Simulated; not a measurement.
# Electron–phonon scattering in AgWAu in the AlB2 type, part 2 of 4

Aim: how strongly do electrons couple to phonons in AgWAu in the AlB2 type, and what resistivity does that give?

DFT PBEsol, scalar-relativistic, plane waves, PAW; PAW set soft_1.

So far. Step 2 (Rough relaxation): The largest force is now zero by symmetry and the largest stress component 0.033 GPa. Step 3 (Relaxing cell and atoms): The largest force is now zero by symmetry and the largest stress component 0.0022 GPa. The relaxed cell has a = 4.589, c = 2.660 Å (conventional setting).

The structure was built from a prototype and need not be the compound's stable phase.

## 4. Relaxing tightly for phonons

No force is left; the cell is relaxed once more with another smearing and tight thresholds.

The input, input.yaml:

```yaml
crystal:
  lattice:
    - [4.5888329863, 0.0, 0.0]
    - [-2.2944164932, 3.9740459399, 0.0]
    - [0.0, 0.0, 2.660467425]
  atoms:
    - { symbol: W, position: [0.0, 0.0, 0.0] }
    - { symbol: Ag, position: [0.3333333333, 0.6666666667, 0.5] }
    - { symbol: Au, position: [0.6666666667, 0.3333333333, 0.5] }
kpoints:
  mp_grid: { grid: [6, 6, 12] }
hamiltonian:
  xc: pbesol
  pseudopotentials: { kind: paw, paw: { folder: soft_1 }, xc_functional: pbe }
scf:
  occupations: { method: methfessel_paxton, width: 0.2 }
output:
  forces: true
  stress: true
  eigenvalues: true
relax:
  adjacent_minimum: "off"
  f_tol: 0.001
  max_steps: 60
  cell: { stress_tol: 0.01 }
```

Launch:

```sh
> dft run input.yaml --threads 4 --pin off --max-ram 12288MiB --backend cpu --events-out ev --progress --plain --runs-dir out
```

Numbers of over 12 decimals in the logs are rounded to 6 here.

What it wrote:

```text
[the first part of the log is left out]
  E_paw        = -21925.633113  (= ΣΔE_a)
  E_vpaw       = -1056.148161  (= ΣTr[D̂ρ^β])
  E_aug_tail   = 0.002153  (compensation charges beyond the density's cutoff)
  E_ewald      = -7453.020030
  E_core_change = 0.854125  (= ΣΔE_core)
  E_smearing   = -0.004950  (= −TS)
  E_closure    = 0.000000  (closes the sum)
  Σ components = -30787.010567   (vs F -30787.010567, Δ=0.00e0)
[...]
--- Stress (GPa, compression-positive) ---
       -0.000045       0.000000       0.000000
        0.000000      -0.000045       0.000000
        0.000000       0.000000       0.000037
  P = ⅓ Tr σ = -0.0000 GPa (-0.000 kbar)
--- Band table (eV; the first three rows and the last of 49) ---
[...]
--- Relaxed structure (5 steps of the walk, 4 accepted, 1 SCFs on fresh bases) ---
[...]
cell:  # Å, volume = 48.5339 Å³
    - [4.590287, 2.8876623226715278e-11, 0.0]
    - [-2.295143, 3.975305, 0.0]
    - [0.0, 0.0, 2.659716]
  atoms:
    - { symbol: W, position: [0, 0, 0.0] }
    - { symbol: Ag, position: [0.333333, 0.666667, 0.500000] }
    - { symbol: Au, position: [0.666667, 0.333333, 0.500000] }
```

Elapsed: 6.6 s, on 4 threads of AMD EPYC 9R14 (Zen 4), shared host; peak memory 0.52 GiB; 24 s of CPU time.

Little changed from the start: no atom moved by 0.005 Å and no cell edge by 0.1 %.

Numbers from this step:

```yaml
pressure: -1.78e-5 GPa
volume_per_atom: 16.18 Å³/atom
```

The largest force is now zero by symmetry and the largest stress component 4.5e-5 GPa, small enough for phonons.

## 5. Phonons: q 2×2×2, k 4×4×6

Couplings are defined for a stable lattice alone, so phonons come first.

The input, input.yaml:

```yaml
crystal:
  lattice:
    - [4.590286979, 0.0, 0.0]
    - [-2.2951434895, 3.9753051344, 0.0]
    - [0.0, 0.0, 2.6597163386]
  atoms:
    - { symbol: W, position: [0.0, 0.0, 0.0] }
    - { symbol: Ag, position: [0.3333333333, 0.6666666667, 0.5] }
    - { symbol: Au, position: [0.6666666667, 0.3333333333, 0.5] }
kpoints:
  mp_grid: { grid: [4, 4, 6] }
hamiltonian:
  xc: pbesol
  pseudopotentials: { kind: paw, paw: { folder: soft_1 }, xc_functional: pbe }
scf:
  occupations: { method: methfessel_paxton, width: 0.2 }
output:
  eigenvalues: true
phonons:
  method: dfpt
  qmesh: [2, 2, 2]
  temperatures: { t_max: 1000, t_step: 50 }
  qpath:
    path:
      - [[0.0, 0.0, 0.0], [0.5, 0.0, 0.0], [0.33333333, 0.33333333, 0.0], [0.0, 0.0, 0.0], [0.0, 0.0, 0.5], [0.5, 0.0, 0.5], [0.33333333, 0.33333333, 0.5], [0.0, 0.0, 0.5]]
      - [[0.5, 0.0, 0.5], [0.5, 0.0, 0.0]]
      - [[0.33333333, 0.33333333, 0.5], [0.33333333, 0.33333333, 0.0]]
    npoints: 10
```

What it wrote:

```text
Warning: phonons: the dynamical matrix that this run interpolates holds no multipole term above the dipole-dipole one, and a site of this crystal is no centre of inversion, so its interpolated transverse optical and acoustic branches and sound speeds can stay off near Gamma, and the density of states and the thermodynamics with them. What a run solves at a wave vector of phonons.qpoints, Gamma apart, where the deck admits one, is free of this, and under fd what a larger phonons.supercell samples
[...]
Crystal: 3 atoms, lattice volume = 48.534 Å³
Basis set: ecut = 420 eV, 939 PW (Γ), exchange–correlation on 64×64×36 points (8 copies of the dense FFT grid, shifted against one another)
Bands: 32, of which v1, the nominal top of the filled ones, is band 26 counted from 1 (25 counted from 0)
Symmetry: 12 space group operations
k-points: 16 of 96 (time reversal used)
[...]
SCF iter   1: F=—  HF=-30792.019583 eV  |F-HF|=—  |Δ(HF+E_count)|=         —  Δρ=1.91e-1  dr2=3.42e1  ethr=3.10e-3  ⟨swp⟩=4.3  Hψ=1680  notcnv=0
[...]
SCF iter  12: F=-30787.009940 eV  HF=-30787.009940 eV  |F-HF|=7.28e-12  |Δ(HF+E_count)|=  1.46e-11  S|Δr|=    0.00e0  Δρ=3.98e-8  dr2=1.21e-12  ethr=1.00e-12  ⟨swp⟩=7.1  Hψ=2202  notcnv=0
SCF 1 converged in 12 iterations: F = -30787.009940 eV  dr2 = 1.21e-12
[...]
SCF iter   1: F=—  HF=-30787.009940 eV  |F-HF|=—  |Δ(HF+E_count)|=         —  Δρ=2.89e-7  dr2=4.33e-11  ethr=7.90e-9  ⟨swp⟩=3.4  Hψ=3102  notcnv=0
eigensolver tolerance schedule: the retry pair's looser diagonalisation over-reported the residual by 94725.67 of it (diagonalisation noise at 0.32 of the residual, at the tolerance the schedule requests for it); recorded, not acted on — ethr = c·dr2/N_el stays at c = 1.0e-1
[...]
SCF iter   2: F=—  HF=-30787.009940 eV  |F-HF|=—  |Δ(HF+E_count)|=   1.83e-9  S|Δr|=    0.00e0  Δρ=1.68e-7  dr2=1.33e-11  ethr=1.00e-12  ⟨swp⟩=3.1  Hψ=1170  notcnv=0
SCF iter   3: F=-30787.009940 eV  HF=-30787.009940 eV  |F-HF|=3.64e-12  |Δ(HF+E_count)|=  3.64e-12  S|Δr|=    0.00e0  Δρ=9.49e-8  dr2=3.74e-12  ethr=1.00e-12  ⟨swp⟩=3.5  Hψ=1217  notcnv=0
SCF 2 converged in 3 iterations: F = -30787.009940 eV  dr2 = 3.74e-12
phonons: the bands overlap, so this run is a metal and interpolates without the dipole-dipole term. If the crystal is really an insulator or semiconductor, its LO-TO splitting is missing
NSCF: frozen V_eff on 16 k-points
WARN: eigensolver did not converge (k=9): 1 band(s) unlocked after 20 sweeps at ethr=1.27e-12 eV (storage-precision floor; scheduled 1.00e-12 eV) (lowest unlocked band 31, counted from 0; max residual 1.36e-2 eV among the unlocked bands, 1.36e-2 eV over every band; other slots of this pass that fall short are told together in one closing line; warning suppressed until the next SCF loop or pass starts)
[...]
DFPT response loops at q = (0, 0, 0) (fractional): preconditioner auto → Kerker (q_TF=auto, 2.760 Å⁻¹) (partly filled bands, converged f_vac=0.000); β = 1.00, the filter's whole step (`scf.mixing.beta` (0.50) is not read by the response loops under this deck's `scf.mixing.preconditioner`; to damp them name `kerker` or `kerker_dos`, under which they read `scf.mixing.beta`, and type it under 1.00, their step now; both keys bind the ground state too); Broyden in place of MSR1
[...]
SCF converged after 12 iterations
Stability not checked: this state was not tested for a lower state beside it, because cold or Methfessel-Paxton smearing, or corrected tetrahedra, fill the levels in a way that the test cannot read (fill_not_monotonic; see scf.lower_state_search)
Free energy (F): -30787.009940 eV
[...]
Internal energy: -30787.006570 eV  (E = F + TS)
E sigma→0 (E₀):  -30787.009098 eV
Entropy (-TS):   -0.003370 eV (-1.123 meV/atom)
Fermi energy:    21.268771 eV
Step filling:    the computed levels leave a gap of 0.0504 eV = 0.3 smearing widths at the electron count; against every level under it full and every level over it empty, smearing changes F+E_penalty+E_count by +0.124 meV and its σ→0 estimate by +0.967 meV
[...]
--- Band table (eV; the first three rows and the last of 16) ---
  k-point 0: bands = [... 22 lower, 17.5485, 17.5746, 18.4686, 18.4686, 23.6845, 23.6845, 24.6458, 26.2120, ... 2 higher]
  k-point 1: bands = [... 22 lower, 16.9921, 18.8791, 19.6821, 19.6821, 22.2976, 22.2976, 24.8217, 27.2524, ... 2 higher]
  k-point 2: bands = [... 22 lower, 17.4582, 20.9004, 20.9004, 21.4207, 21.4207, 21.6531, 25.3981, 26.7427, ... 2 higher]
  k-point 15: bands = [... 22 lower, 19.1169, 19.7880, 19.8919, 20.2805, 22.1376, 22.3946, 24.2633, 26.0770, ... 2 higher]
--- Phonons (Γ-DFPT): 6 representative perturbations + reference (Σ response iterations 18) ---
  ASR residual: 5.778e-5 → 0.000e0 eV/Å²; symmetrization residual: 2.308e-5 eV/Å²
  ASR residual per site (eV/Å²): 5.31e-6 2.47e-5 5.78e-5
  Γ frequencies (cm⁻¹): 0.00 0.00 0.00 44.42 91.68 107.86 107.86 195.92 195.92
--- Phonons (arbitrary-q DFPT): 4 irreducible q on the 2×2×2 mesh ---
  q = [0.0000, 0.0000, 0.0000] (star 1, of the zone-centre solve; hermiticity 4.13e-6, symmetrization 1.07e-12): -0.00 0.00 0.00 44.42 91.68 107.86 107.86 195.92 195.92
  q = [0.0000, 0.0000, -0.5000] (star 1, 6 solved perturbations in 132 linear systems a pass and spin channel, the states on 28 of 96 k-point pairs; hermiticity 8.41e-7, symmetrization 2.52e-12): 35.06 64.54 64.54 164.46 164.46 187.38 187.38 192.27 227.21
  q = [0.0000, -0.5000, 0.0000] (star 3, 9 solved perturbations on 28 of 96 k-point pairs; hermiticity 4.62e-5, symmetrization 1.04e-5): 32.89 55.36 68.73 71.50 84.97 91.45 124.58 180.01 204.54
[...]
sum rule: each row above includes the acoustic sum rule's correction from the zone centre's row sums; it moved no ω² by more than (0.28 cm⁻¹)²
  mesh force constants: q→R imaginary residual 1.18e-17; ASR residual 5.778e-5 → 0.000e0 eV/Å²; symmetrization residual 1.599e-14 eV/Å²
  interpolated dispersion: 93 rows × 9 modes
  density of states and harmonic sums: on the 16×16×24 q-mesh, interpolated from the force constants of a 2×2×2 supercell (no non-analytic term)
  largest difference from the sums on the solved wave vectors: F 4.44e-2 eV, S 7.42e-5 and C_V 2.99e-5 eV/K
  zero-point energy: 0.067449 eV/cell   skipped modes (ω ≤ 0): 152, of them read as no rigid motion or as one in doubt: 149 (4.028e-1 modes/cell left out, lowest -66.92 cm⁻¹)   left out of the sums: 4.48e-2 of the cell's modes: C_V's classical limit lies that fraction below 3 k_B per atom; for a crystal, a wire or a layer, F and S can be off by more, and a phonons.interpolated_qmesh denser along its periods is the remedy for the sampling
```

Wall time 23 s (4 threads); peak memory 0.63 GiB.

Numbers from this step:

- share of imaginary modes in the plain interpolation between solved wavevectors: 0.0448
- highest frequency, solved or plainly interpolated: 227.2 cm⁻¹

Solved on the 2×2×2 mesh alone; all other wavevectors are interpolated. The phonon branches at the labelled points (cm⁻¹):

| point | branch 1 | branch 2 | branch 3 | branch 4 | branch 5 | branch 6 | branch 7 | branch 8 | branch 9 |
| --- | --- | --- | --- | --- | --- | --- | --- | --- | --- |
| Γ | 0 | 0 | 0 | 44 | 92 | 108 | 108 | 196 | 196 |
| M | 33 | 55 | 69 | 72 | 85 | 92 | 125 | 180 | 204 |
| K | 40 | 54 | 65 | 68 | 85 | 87 | 138 | 181 | 202 |
| Γ | 0 | 0 | 0 | 44 | 92 | 108 | 108 | 196 | 196 |
| A | 35 | 64 | 64 | 164 | 164 | 187 | 187 | 192 | 227 |
| L | -64 | 41 | 104 | 145 | 154 | 160 | 187 | 198 | 224 |
| H | -67 | 53 | 107 | 147 | 148 | 156 | 183 | 198 | 224 |
| A | 35 | 64 | 64 | 164 | 164 | 187 | 187 | 192 | 227 |
| jump to L | -64 | 41 | 104 | 145 | 154 | 160 | 187 | 198 | 224 |
| M | 33 | 55 | 69 | 72 | 85 | 92 | 125 | 180 | 204 |
| jump to H | -67 | 53 | 107 | 147 | 148 | 156 | 183 | 198 | 224 |
| K | 40 | 54 | 65 | 68 | 85 | 87 | 138 | 181 | 202 |

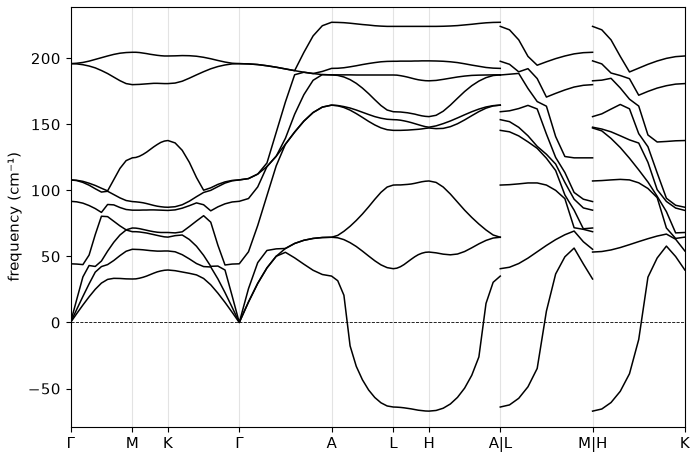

Phonon branches along the path.

Lowest modes at the softest wavevector of the mesh. The modes at q = (0.500, 0.000, 0.500) (shares of kinetic energy by element, %) (negative means imaginary):

| mode | frequency (cm⁻¹) | W % | Ag % | Au % |
| --- | --- | --- | --- | --- |
| 1 | -64.0 | 97 | 1 | 2 |
| 2 | 40.7 | 0 | 32 | 68 |
| 3 | 104.0 | 1 | 5 | 94 |
| 4 | 145.4 | 99 | 1 | 0 |
| 5 | 153.5 | 100 | 0 | 0 |
| 6 | 159.5 | 2 | 94 | 4 |

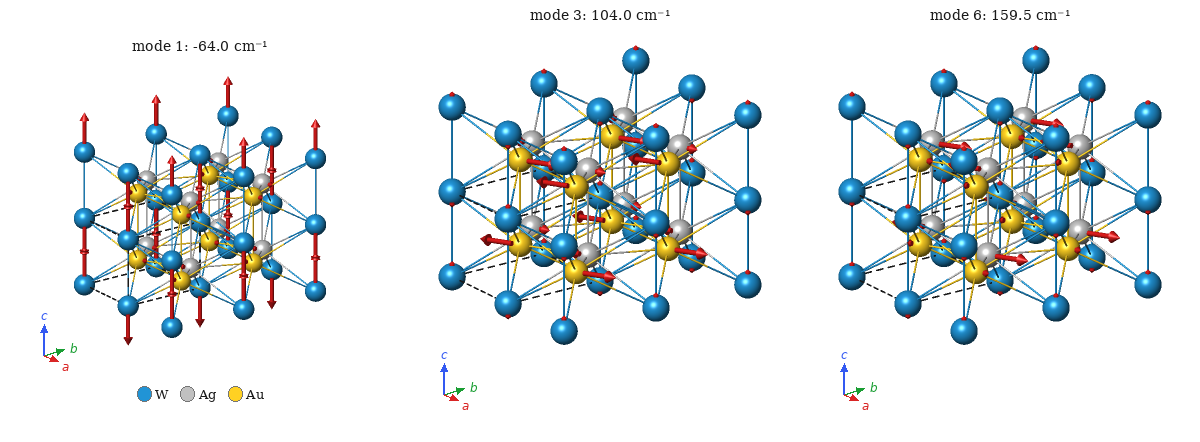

Displacement patterns of modes 1, 3 and 6 at q = (0.500, 0.000, 0.500); arrows are exaggerated. 2×2×2 cells are drawn. Some periodic images of atoms are drawn too.

Among the solved wavevectors the lowest mode, translations apart, is -64 cm⁻¹, imaginary.

## 6. Lattice stability: q 3×3×3, k 6×6×9

An imaginary mode on so few k-points may come from the sampling, so the phonons are repeated with another q and k mesh.

Changes to input.yaml since step 5:

```diff
@@ -10,3 +10,3 @@
 kpoints:
-  mp_grid: { grid: [4, 4, 6] }
+  mp_grid: { grid: [6, 6, 9] }
 hamiltonian:
@@ -20,3 +20,3 @@
   method: dfpt
-  qmesh: [2, 2, 2]
+  qmesh: [3, 3, 3]
   temperatures: { t_max: 1000, t_step: 50 }
```

What it wrote:

```text
[...]
Crystal: 3 atoms, lattice volume = 48.534 Å³
Basis set: ecut = 420 eV, 939 PW (Γ), exchange–correlation on 64×64×36 points (8 copies of the dense FFT grid, shifted against one another)
Bands: 32, of which v1, the nominal top of the filled ones, is band 26 counted from 1 (25 counted from 0)
Symmetry: 12 space group operations
k-points: 35 of 324 (time reversal used)
[...]
SCF iter   1: F=—  HF=-30792.138591 eV  |F-HF|=—  |Δ(HF+E_count)|=         —  Δρ=1.92e-1  dr2=3.45e1  ethr=3.10e-3  ⟨swp⟩=4.4  Hψ=3671  notcnv=0
[...]
SCF iter  12: F=-30787.032590 eV  HF=-30787.032590 eV  |F-HF|=0.00e0  |Δ(HF+E_count)|=  7.28e-12  S|Δr|=    0.00e0  Δρ=4.06e-8  dr2=1.09e-12  ethr=1.00e-12  ⟨swp⟩=7.1  Hψ=4668  notcnv=0
SCF 1 converged in 12 iterations: F = -30787.032590 eV  dr2 = 1.09e-12
[...]
SCF iter   3: F=-30787.032590 eV  HF=-30787.032590 eV  |F-HF|=3.64e-12  |Δ(HF+E_count)|=  3.64e-12  S|Δr|=    0.00e0  Δρ=8.96e-8  dr2=2.79e-12  ethr=1.00e-12  ⟨swp⟩=3.5  Hψ=2748  notcnv=0
SCF 2 converged in 3 iterations: F = -30787.032590 eV  dr2 = 2.79e-12
[...]
WARN: eigensolver did not converge in 2 slots of this pass, the one above among them; of largest residual over every band (k=17): 1 band(s) unlocked (lowest unlocked band 31, counted from 0; max residual 1.13e-4 eV among the unlocked bands, 1.13e-4 eV over every band); of lowest unlocked band (k=16): band 31
[...]
SCF converged after 12 iterations
[...]
Free energy (F): -30787.032590 eV
[...]
Internal energy: -30787.028082 eV  (E = F + TS)
E sigma→0 (E₀):  -30787.031463 eV
Entropy (-TS):   -0.004508 eV (-1.503 meV/atom)
Fermi energy:    21.178095 eV
[...]
--- Band table (eV; the first three rows and the last of 35) ---
  k-point 0: bands = [... 22 lower, 17.5324, 17.6675, 18.4494, 18.4494, 23.7101, 23.7101, 24.6312, 26.1990, ... 2 higher]
  k-point 1: bands = [... 22 lower, 17.2332, 18.2569, 19.1170, 19.1170, 22.9207, 22.9207, 24.7132, 27.0269, ... 2 higher]
  k-point 2: bands = [... 22 lower, 16.6933, 19.9079, 20.2380, 20.2380, 21.7620, 21.7620, 24.9299, 27.0315, ... 2 higher]
  k-point 34: bands = [... 22 lower, 18.9229, 19.2616, 20.2240, 20.3706, 21.8425, 23.0105, 23.9847, 24.7434, ... 2 higher]
[...]
ASR residual: 7.452e-5 → 0.000e0 eV/Å²; symmetrization residual: 1.934e-5 eV/Å²
  ASR residual per site (eV/Å²): 1.12e-5 2.39e-6 7.45e-5
  Γ frequencies (cm⁻¹): 0.00 0.00 0.00 26.39 92.58 114.17 114.17 197.68 197.68
--- Phonons (arbitrary-q DFPT): 6 irreducible q on the 3×3×3 mesh ---
[...]
interpolated dispersion: 93 rows × 9 modes
[...]
zero-point energy: 0.070570 eV/cell   skipped modes (ω ≤ 0): 3   left out of the sums: 4.29e-5 of the cell's modes: C_V's classical limit lies that fraction below 3 k_B per atom; for a crystal, a wire or a layer, F and S can be off by more, and a phonons.interpolated_qmesh denser along its periods is the remedy for the sampling
```

Elapsed: 1.9 min, on 4 threads; peak memory 1.1 GiB; 7.4 min of CPU time.

This step gave:

* zero point energy: 0.07057 eV/cell
* share of imaginary modes in the plain interpolation between solved wavevectors: 0
* highest frequency, solved or plainly interpolated: 225.8 cm⁻¹
* Debye temperature (second moment): 253 K

Solved on the 3×3×3 mesh alone; all other wavevectors are interpolated. The phonon branches at the labelled points (cm⁻¹):

| point | branch 1 | branch 2 | branch 3 | branch 4 | branch 5 | branch 6 | branch 7 | branch 8 | branch 9 |
| --- | --- | --- | --- | --- | --- | --- | --- | --- | --- |
| Γ | 0 | 0 | 0 | 26 | 93 | 114 | 114 | 198 | 198 |
| M | 34 | 58 | 72 | 75 | 91 | 91 | 124 | 181 | 204 |
| K | 45 | 56 | 58 | 73 | 77 | 79 | 138 | 182 | 202 |
| Γ | 0 | 0 | 0 | 26 | 93 | 114 | 114 | 198 | 198 |
| A | 69 | 69 | 117 | 117 | 159 | 187 | 189 | 189 | 226 |
| L | 46 | 108 | 109 | 119 | 140 | 174 | 192 | 194 | 222 |
| H | 62 | 118 | 120 | 120 | 138 | 162 | 194 | 195 | 222 |
| A | 69 | 69 | 117 | 117 | 159 | 187 | 189 | 189 | 226 |
| jump to L | 46 | 108 | 109 | 119 | 140 | 174 | 192 | 194 | 222 |
| M | 34 | 58 | 72 | 75 | 91 | 91 | 124 | 181 | 204 |
| jump to H | 62 | 118 | 120 | 120 | 138 | 162 | 194 | 195 | 222 |
| K | 45 | 56 | 58 | 73 | 77 | 79 | 138 | 182 | 202 |

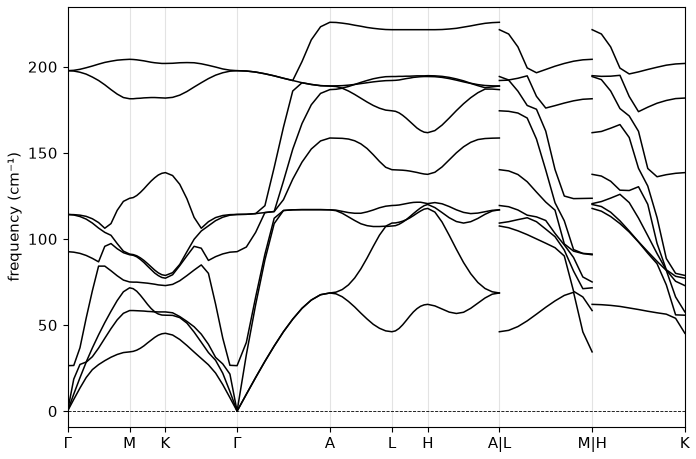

Phonon branches along the path.

Among the solved wavevectors the lowest mode, translations apart, is 26.4 cm⁻¹, so these are real on this k mesh. This mesh lacks the wavevector at which the coarser one was unstable.

[end of part 2 of 4]

[Logs are printed without paths, hosts, clocks, repeated set-up lines and the standing remarks that a program may print on its own settings, such as how far it seeks lower states.]

[Hosts, paths, dates, database ids (printed as entryN), source tags and the programs' standing remarks are cut or masked in the printed files.]
